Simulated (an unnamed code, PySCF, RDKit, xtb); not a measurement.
# Solving CH5Cl2FGeSi, step by step, part 3 of 3

Given the formula CH5Cl2FGeSi and nothing else, which arrangement of the atoms is the most stable in the gas at 298.15 K, and what are its properties?

xtb, the unnamed code and PySCF; isolated molecules. The steps go on from the part before.

## (13) Density, orbitals and dipole (PBE0/def2-SVPD)

input.yaml

```yaml
crystal:
  periodic: [false, false, false]
  atoms:
    - symbol: C
      position_ang: [0.157669, 0.296458, 1.770185]
    - symbol: Cl
      position_ang: [-1.632150, -2.233767, 0.858016]
    - symbol: Cl
      position_ang: [1.382751, 1.368921, -1.758781]
    - symbol: F
      position_ang: [-2.175340, 0.616345, 0.183683]
    - symbol: Ge
      position_ang: [0.249189, -0.494539, -1.680101]
    - symbol: Si
      position_ang: [-0.893166, -0.359104, 0.396871]
    - symbol: H
      position_ang: [0.968181, -0.409718, 2.005010]
    - symbol: H
      position_ang: [0.605464, 1.253231, 1.460322]
    - symbol: H
      position_ang: [-0.445589, 0.456145, 2.676817]
    - symbol: H
      position_ang: [1.277172, -1.636031, -1.739831]
    - symbol: H
      position_ang: [-0.665314, -0.524597, -2.913449]
basis:
  gaussian: {orbitals: def2-SVPD}
hamiltonian: {xc: pbe0}
output: {forces: true, orbitals: {seedname: orbitals}}
```

Started as:

```sh
$ dft run input.yaml --threads 2 --pin off --max-ram 4350MiB --events-out events.jsonl --progress --plain --runs-dir runs
```

Log, shortened:

```text
Warning: RAYON_NUM_THREADS=2 ignored (pool sized by the plan → 2); use --threads N
Functional definition: PBE0
  name "PBE0"
[...]
1904 factors; integrals over basis functions are off by at most 1.5e-3 eV
[...]
mean field -93239.25799695 eV, -3426.4795315488 hartree, gradient 2.0e-5 eV, S^2 0.000000; 0 other end points of the search recorded, 0 dependent functions left out
[...]
Atom 6 at     0.968181    -0.409718     2.005010 Å, force    -0.022076     0.016164    -0.006768 eV/Å
Atom 7 at     0.605464     1.253231     1.460322 Å, force    -0.021312    -0.016592     0.029452 eV/Å
Atom 8 at    -0.445589     0.456145     2.676817 Å, force     0.023020    -0.003088    -0.024901 eV/Å
Atom 9 at     1.277172    -1.636031    -1.739831 Å, force     0.007638     0.040553     0.003007 eV/Å
Atom 10 at    -0.665314    -0.524597    -2.913449 Å, force     0.024230     0.031794     0.012706 eV/Å
Dipole moment:     0.183704    -0.226711     0.179492 e Å
```

Run time: 6.3 s. Hardware: 2 threads of AMD EPYC 9R45 (Zen 5), shared host; peak memory 0.74 GiB.

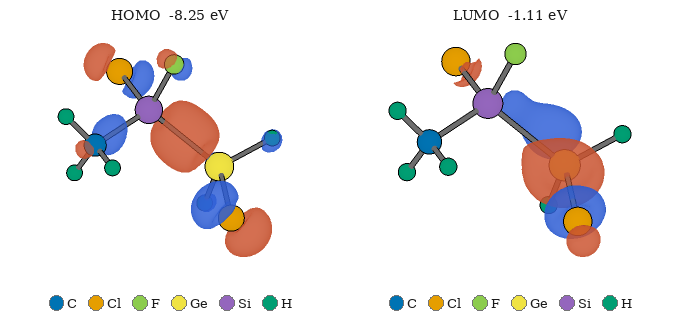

Frontier orbitals of this run, surfaces at ±0.2 Å^-3/2.

## (14) Frequencies after a tight-binding relaxation (GFN2-xTB)

start.xyz

```xyz
11
c188b
C      0.157669     0.296458     1.770185
Cl    -1.632150    -2.233767     0.858016
Cl     1.382751     1.368921    -1.758781
F     -2.175340     0.616345     0.183683
Ge     0.249189    -0.494539    -1.680101
Si    -0.893166    -0.359104     0.396871
H      0.968181    -0.409718     2.005010
H      0.605464     1.253231     1.460322
H     -0.445589     0.456145     2.676817
H      1.277172    -1.636031    -1.739831
H     -0.665314    -0.524597    -2.913449
```

Started as:

```sh
$ xtb start.xyz --gfn 2 --ohess tight
```

Log, shortened:

```text
[...]
         ::                     SUMMARY                     ::
         :::::::::::::::::::::::::::::::::::::::::::::::::::::
         :: total energy             -22.337818474367 Eh    ::
         :: gradient norm              0.000146284549 Eh/a0 ::
         :: HOMO-LUMO gap              5.243081658776 eV    ::
         ::.................................................::
         :: SCC energy               -22.439137203793 Eh    ::
         :: -> isotropic ES            0.030521784826 Eh    ::
         :: -> anisotropic ES          0.000883242067 Eh    ::
         :: -> anisotropic XC          0.002310250611 Eh    ::
         :: -> dispersion             -0.009306129135 Eh    ::
         :: repulsion energy           0.101318729426 Eh    ::
         :: add. restraining           0.000000000000 Eh    ::
         :: total charge               0.000000000000 e     ::
         :::::::::::::::::::::::::::::::::::::::::::::::::::::
[...]
          | TOTAL ENERGY              -22.337818474389 Eh   |
          | TOTAL ENTHALPY            -22.269654602970 Eh   |
          | TOTAL FREE ENERGY         -22.319255478232 Eh   |
          | GRADIENT NORM               0.000146258208 Eh/α |
[...]
```

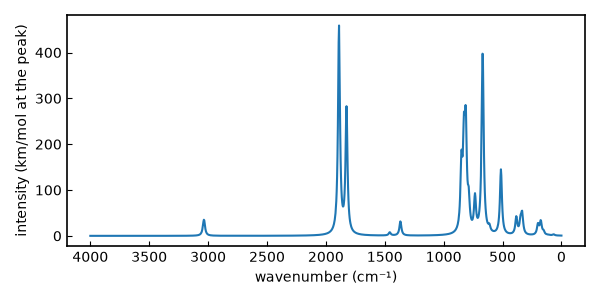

Harmonic infrared spectrum, unscaled, lines broadened by 10 cm⁻¹.

## (15) Electronic excitations (TD-CAM-B3LYP/def2-SVPD)

An in-house driver calls PySCF's response routines at TD-CAM-B3LYP/def2-SVPD; it has no typed input.

Log:

```text
coarse grid: 49304 points
cycle   1  E = -3427.2977556123  dE = -2.426e-01  |g| = 7.427e-01  |ddm| = 4.075e+00
cycle   2  E = -3427.2634628246  dE =  3.429e-02  |g| = 9.281e-01  |ddm| = 1.813e+00
cycle   3  E = -3427.4069857833  dE = -1.435e-01  |g| = 8.631e-02  |ddm| = 8.558e-01
cycle   4  E = -3427.4082665021  dE = -1.281e-03  |g| = 3.205e-02  |ddm| = 1.249e-01
cycle   5  E = -3427.4084591822  dE = -1.927e-04  |g| = 5.389e-03  |ddm| = 3.899e-02
cycle   6  E = -3427.4084648491  dE = -5.667e-06  |g| = 1.654e-03  |ddm| = 1.044e-02
final grid: 98128 points
cycle   7  E = -3427.4084348929  dE = -3.273e-07  |g| = 1.530e-03  |ddm| = 4.262e-03
cycle   8  E = -3427.4084349521  dE = -5.919e-08  |g| = 1.482e-03  |ddm| = 3.110e-03
cycle   9  E = -3427.4084352472  dE = -2.951e-07  |g| = 8.229e-05  |ddm| = 1.422e-03
cycle  10  E = -3427.4084352486  dE = -1.442e-09  |g| = 2.986e-05  |ddm| = 1.151e-04
cycle  11  E = -3427.4084352489  dE = -3.047e-10  |g| = 1.150e-05  |ddm| = 7.080e-05
converged SCF energy = -3427.4084352489

Static polarisability (au): isotropic 96.299, principal 79.395 96.418 113.082

Singlet excitations
state   eV       nm        f      main configurations
  1   6.0734    204.1   0.04254   H->L 0.93
  2   6.6376    186.8   0.00537   H-1->L 0.92
  3   6.8689    180.5   0.03219   H->L+2 0.90
  4   7.2808    170.3   0.14601   H->L+1 0.86
  5   7.4348    166.8   0.02339   H-2->L 0.74
  6   7.9597    155.8   0.01048   H-1->L+1 0.85
  7   8.0028    154.9   0.02452   H->L+4 0.35, H-1->L+2 0.34, H-3->L 0.15
  8   8.0494    154.0   0.06874   H-1->L+2 0.43, H->L+4 0.20, H->L+3 0.13

Triplet excitations (Tamm-Dancoff, eV): 5.4907 6.1377 6.2116
```

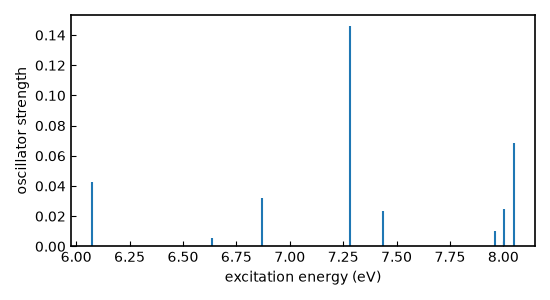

Vertical excitations as sticks.

The roots found:

| excited state | energy (eV) | strength |
| --- | --- | --- |
| 1 | 6.073 | 0.0425 |
| 2 | 6.638 | 0.0054 |
| 3 | 6.869 | 0.0322 |
| 4 | 7.281 | 0.1460 |
| 5 | 7.435 | 0.0234 |
| 6 | 7.960 | 0.0105 |
| 7 | 8.003 | 0.0245 |
| 8 | 8.049 | 0.0687 |

## (16) NMR shieldings (GIAO PBE0/pcSseg-1)

An in-house driver calls PySCF's response routines at GIAO PBE0/pcSseg-1; it has no typed input.

Log:

```text
coarse grid: 49304 points
cycle   1  E = -3426.7863556668  dE = -2.835e-01  |g| = 1.076e+00  |ddm| = 3.168e+00
cycle   2  E = -3426.6526840203  dE =  1.337e-01  |g| = 1.371e+00  |ddm| = 1.680e+00
cycle   3  E = -3426.9144716363  dE = -2.618e-01  |g| = 1.746e-01  |ddm| = 1.114e+00
cycle   4  E = -3426.9188099188  dE = -4.338e-03  |g| = 6.490e-02  |ddm| = 1.532e-01
cycle   5  E = -3426.9193764152  dE = -5.665e-04  |g| = 9.363e-03  |ddm| = 4.946e-02
cycle   6  E = -3426.9193980284  dE = -2.161e-05  |g| = 2.504e-03  |ddm| = 1.317e-02
cycle   7  E = -3426.9193995215  dE = -1.493e-06  |g| = 5.642e-04  |ddm| = 3.098e-03
final grid: 98128 points
cycle   8  E = -3426.9194243262  dE = -4.492e-08  |g| = 5.722e-04  |ddm| = 1.560e-03
cycle   9  E = -3426.9194243113  dE =  1.483e-08  |g| = 6.296e-04  |ddm| = 1.248e-03
cycle  10  E = -3426.9194244061  dE = -9.478e-08  |g| = 5.498e-05  |ddm| = 6.169e-04
cycle  11  E = -3426.9194244066  dE = -4.820e-10  |g| = 1.416e-05  |ddm| = 4.856e-05
converged SCF energy = -3426.9194244066

GIAO shielding tensors (ppm)
atom      isotropic    diamagn.    paramagn.     s11        s22        s33       span
  0 C      180.145     256.922     -76.777    167.973    181.648    190.815     22.842
  1 Cl     859.543    1147.663    -288.120    691.623    915.886    971.120    279.497
  2 Cl    1055.042    1149.480     -94.438   1024.076   1059.306   1081.745     57.669
  3 F      322.955     468.254    -145.299    270.565    334.748    363.551     92.986
  4 Ge    1432.575    2759.545   -1326.970   1327.247   1340.671   1629.806    302.560
  5 Si     307.535     875.876    -568.341    264.872    304.157    353.576     88.704
  6 H       30.905      30.308       0.596     27.571     28.178     36.965      9.394
  7 H       29.982      30.990      -1.007     24.463     29.596     35.888     11.425
  8 H       30.317      27.909       2.407     25.914     27.387     37.648     11.734
  9 H       26.174      28.762      -2.587     19.469     22.292     36.761     17.293
 10 H       26.018      28.161      -2.143     19.193     21.911     36.951     17.757
```

Isotropic shieldings, averaged over atoms that the bond graph makes equivalent (absolute, not shifts):

| atoms | shielding (ppm) |
| --- | --- |
| C1 | 180.1 |
| Cl2 | 859.5 |
| Cl3 | 1055.0 |
| F4 | 323.0 |
| Ge5 | 1432.6 |
| Si6 | 307.5 |
| H7, H8, H9 | 30.40 |
| H10, H11 | 26.10 |

## (17) The cation at the same geometry (PBE0/def2-SVPD)

input.yaml

```yaml
crystal:
  periodic: [false, false, false]
  atoms:
    - {symbol: C, position_ang: [0.157669, 0.296458, 1.770185]}
    - {symbol: Cl, position_ang: [-1.632150, -2.233767, 0.858016]}
    - {symbol: Cl, position_ang: [1.382751, 1.368921, -1.758781]}
    - {symbol: F, position_ang: [-2.175340, 0.616345, 0.183683]}
    - {symbol: Ge, position_ang: [0.249189, -0.494539, -1.680101]}
    - {symbol: Si, position_ang: [-0.893166, -0.359104, 0.396871]}
    - {symbol: H, position_ang: [0.968181, -0.409718, 2.005010]}
    - {symbol: H, position_ang: [0.605464, 1.253231, 1.460322]}
    - {symbol: H, position_ang: [-0.445589, 0.456145, 2.676817]}
    - {symbol: H, position_ang: [1.277172, -1.636031, -1.739831]}
    - {symbol: H, position_ang: [-0.665314, -0.524597, -2.913449]}
basis:
  gaussian:
    orbitals: def2-SVPD
magnetization:
  spin_polarized: true
  initial_magnetization: 1
hamiltonian:
  xc: pbe0
total_charge: 1
```

Started as:

```sh
$ dft run input.yaml --threads 2 --pin off --max-ram 4350MiB --events-out events.jsonl --progress --plain --runs-dir runs
```

Log, shortened:

```text
Warning: RAYON_NUM_THREADS=2 ignored (pool sized by the plan → 2); use --threads N
Functional definition: PBE0
  name "PBE0"
[...]
1904 factors; integrals over basis functions are off by at most 1.5e-3 eV
[...]
mean field -93229.21094343 eV, -3426.1103091423 hartree, gradient 4.5e-5 eV, S^2 0.754630; 2 other end points of the search recorded, 0 dependent functions left out
reference -93229.21099164 eV, -3426.1103109138 hartree; 50, 49 occupied and 149, 150 virtual orbitals, 1904 factors
Total energy: -93229.21099164 eV, -3426.1103109138 hartree
```

Run time: 13 s. Hardware: 2 threads of AMD EPYC 9R45 (Zen 5), shared host; peak memory 1 GiB.

Difference from the parent: 10.05 eV.

## (18) The anion at the same geometry (PBE0/def2-SVPD)

Edit input.yaml of step 17 so:

```diff
@@ -17,2 +17,7 @@
     orbitals: def2-SVPD
+scf:
+  lower_state_search: off
+hamiltonian:
+  xc: pbe0
+total_charge: -1
 magnetization:
@@ -20,4 +25 @@
   initial_magnetization: 1
-hamiltonian:
-  xc: pbe0
-total_charge: 1
```

Started as:

```sh
$ dft run input.yaml --threads 2 --pin off --max-ram 4350MiB --events-out events.jsonl --progress --plain --runs-dir runs
```

Log, shortened:

```text
Warning: RAYON_NUM_THREADS=2 ignored (pool sized by the plan → 2); use --threads N
Functional definition: PBE0
  name "PBE0"
[...]
1904 factors; integrals over basis functions are off by at most 1.5e-3 eV
[...]
mean field -93238.85481967 eV, -3426.4647150572 hartree, gradient 5.7e-6 eV, S^2 0.752054; 0 other end points of the search recorded, 0 dependent functions left out
reference -93238.85486561 eV, -3426.4647167456 hartree; 51, 50 occupied and 148, 149 virtual orbitals, 1904 factors
Total energy: -93238.85486561 eV, -3426.4647167456 hartree
Checks for a lower state left out: stability, starts, cluster_reference, orbital_swaps, neighbouring_geometries, increment
```

Wall time 9 s (2 threads of AMD EPYC 9R45 (Zen 5), shared host); peak memory 0.79 GiB.

Parent less the species with the added electron: -0.40 eV. The extra electron isn't bound at this geometry, so the number measures the basis, not the molecule.

## (19) The triplet at the same geometry (PBE0/def2-SVPD)

input.yaml

```yaml
crystal:
  periodic: [false, false, false]
  atoms:
    - symbol: C
      position_ang: [0.157669, 0.296458, 1.770185]
    - symbol: Cl
      position_ang: [-1.632150, -2.233767, 0.858016]
    - symbol: Cl
      position_ang: [1.382751, 1.368921, -1.758781]
    - symbol: F
      position_ang: [-2.175340, 0.616345, 0.183683]
    - symbol: Ge
      position_ang: [0.249189, -0.494539, -1.680101]
    - symbol: Si
      position_ang: [-0.893166, -0.359104, 0.396871]
    - symbol: H
      position_ang: [0.968181, -0.409718, 2.005010]
    - symbol: H
      position_ang: [0.605464, 1.253231, 1.460322]
    - symbol: H
      position_ang: [-0.445589, 0.456145, 2.676817]
    - symbol: H
      position_ang: [1.277172, -1.636031, -1.739831]
    - symbol: H
      position_ang: [-0.665314, -0.524597, -2.913449]
basis:
  gaussian:
    orbitals: def2-SVPD
magnetization:
  spin_polarized: true
  initial_magnetization: 2
hamiltonian:
  xc: pbe0
```

Started as:

```sh
$ dft run input.yaml --threads 2 --pin off --max-ram 4350MiB --events-out events.jsonl --progress --plain --runs-dir runs
```

Log, shortened:

```text
Warning: RAYON_NUM_THREADS=2 ignored (pool sized by the plan → 2); use --threads N
Functional definition: PBE0
  name "PBE0"
[...]
1904 factors; integrals over basis functions are off by at most 1.5e-3 eV
[...]
mean field -93233.95508427 eV, -3426.2846531023 hartree, gradient 2.8e-5 eV, S^2 2.004235; 6 other end points of the search recorded, 0 dependent functions left out
reference -93233.95512995 eV, -3426.2846547811 hartree; 51, 49 occupied and 148, 150 virtual orbitals, 1904 factors
Total energy: -93233.95512995 eV, -3426.2846547811 hartree
```

Run time: 18 s. Hardware: 2 threads of AMD EPYC 9R45 (Zen 5), shared host; peak memory 1 GiB.

It lies 5.30 eV above the singlet.

## (20) What came out

What follows sums up all 3 parts.

| quantity | value |
| --- | --- |
| lowest structure found | C[Si@](F)(Cl)[GeH2][Cl], singlet, C1 |
| next finalist | C[Si@](F)(Cl)[GeH2][Cl], singlet, 0.1 kcal/mol higher in G |
| share at equilibrium, among the finalists | 56.1 % |
| funnel | 109 starts, 107 minima at GFN2-xTB, 19 screening runs, 6 relaxed, 4 ranked |
| harmonic wavenumbers, lowest and highest (PBE0-D3(BJ)/def2-SVP) | 28 and 3179 cm⁻¹ |
| rotational constants, same geometry | 0.06658, 0.02428, 0.02119 cm⁻¹ |
| dipole moment (PBE0/def2-SVPD) | 1.65 D |
| HOMO energy (PBE0/def2-SVPD) | -8.25 eV |
| LUMO energy (PBE0/def2-SVPD) | -1.11 eV |
| HOMO–LUMO gap (PBE0/def2-SVPD) | 7.14 eV |
| lowest excitation (TD-CAM-B3LYP/def2-SVPD) | 6.07 eV (f = 0.043) |
| strongest of the states computed, same level | 7.28 eV (f = 0.146) |
| lowest triplet excitation, same level, Tamm-Dancoff | 5.49 eV |
| vertical ionisation energy | 10.05 eV |
| vertical electron affinity | -0.40 eV (unbound: the value depends on the basis) |
| vertical triplet less singlet | +5.30 eV |

**Reading.** The lowest structure found is `C[Si@](F)(Cl)[GeH2][Cl]`. The next finalist is drawn with the same bonds. At 0.1 kcal/mol the two aren't resolved. HF/STO-3G, r2SCAN-D4/def2-SVP, PBE0-D3(BJ)/def2-SVP, HF/def2-SVP and MP2/def2-SVP already put its bonding pattern lowest among the structures in one piece; GFN2-xTB favours the singlet [CH3][Ge]([Cl])([Cl])[SiH2]F (c683a, not a finalist). 20 minima inside the window were never screened. Lowest found is not proven lowest: the search is finite, and each finalist counts with one conformer. Patterns outside the rules of the enumeration were met only by chance.
